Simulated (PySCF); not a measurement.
```xyz
14
charge 0, multiplicity 1
C     2.4144    0.8194   -0.7842
N     1.8300   -0.1164   -0.1708
C     0.5120   -0.3447   -0.0428
C    -0.0381   -1.5600   -0.1895
O    -1.3804   -1.7797   -0.0549
C    -2.1936   -0.7060    0.3065
C    -1.7060    0.5313    0.5532
C    -0.2723    0.8166    0.4717
O     0.1662    1.9240    0.6829
H     3.4882    0.9162   -0.5846
H     2.0114    1.4478   -1.6014
H     0.5145   -2.4829   -0.5319
H    -3.1841   -0.9469    0.4433
H    -2.2826    1.3962    0.8531
```

Geometry: a frame of a GFN2-xTB molecular-dynamics simulation, not a minimum.

What structure does this define?

It has 14 atoms: 6 carbon, 5 hydrogen, 1 nitrogen and 2 oxygen (C6H5NO2). As SMILES it reads `C=Nc1coccc1=O`. Independent rings (smallest set): 1 of 6 members, 1 of them aromatic. Among its groups: imine. Coordination: 6 C trigonal planar; 1 N bent; 1 O bent.

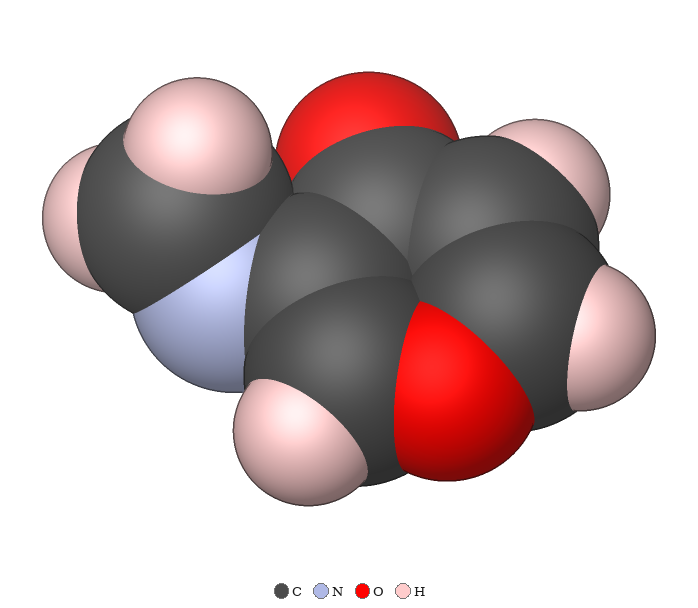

The PBE0/pcSseg-1 NMR shielding run behind this (14 atoms in its input) took 60 s of wall time on one thread (processor not recorded).
